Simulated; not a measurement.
```xyz
7

Al    0.1368   -0.2667    0.2315
H    -0.0048   -0.7379    1.7527
O     1.6657    0.0047   -0.5339
H     2.4632   -0.1423    0.0042
N    -1.3171    0.0054   -0.7654
H    -2.2717   -0.1197   -0.4323
H    -1.3117    0.3047   -1.7391
```

All numbers below come from an electronic-structure code, RKS PBE/6-31G*.

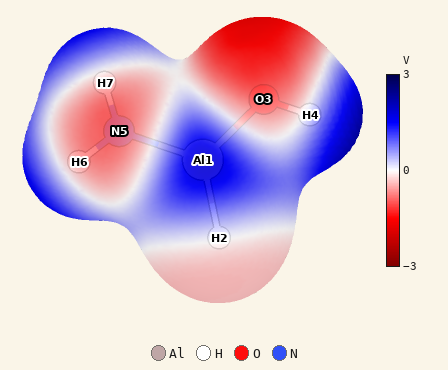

AlH4NO. The electrostatic potential painted on the density surface at 0.002 e/bohr³, seen across its widest extent; the colour scale runs from red (negative) to blue (positive).

Question: Describe the electrostatic potential map.

Answer: The most negative region (about −1.7 V) lies over O3, the most positive (about +2.2 V) over H4. O3 is a likely acceptor of a hydrogen bond.

Cost: the PBE/6-31G* relaxation behind this (7 atoms in its input) took 15 s on one thread of Arm Neoverse V1, with a peak memory of 0.12 GiB. The host was shared, and the program was a development build.
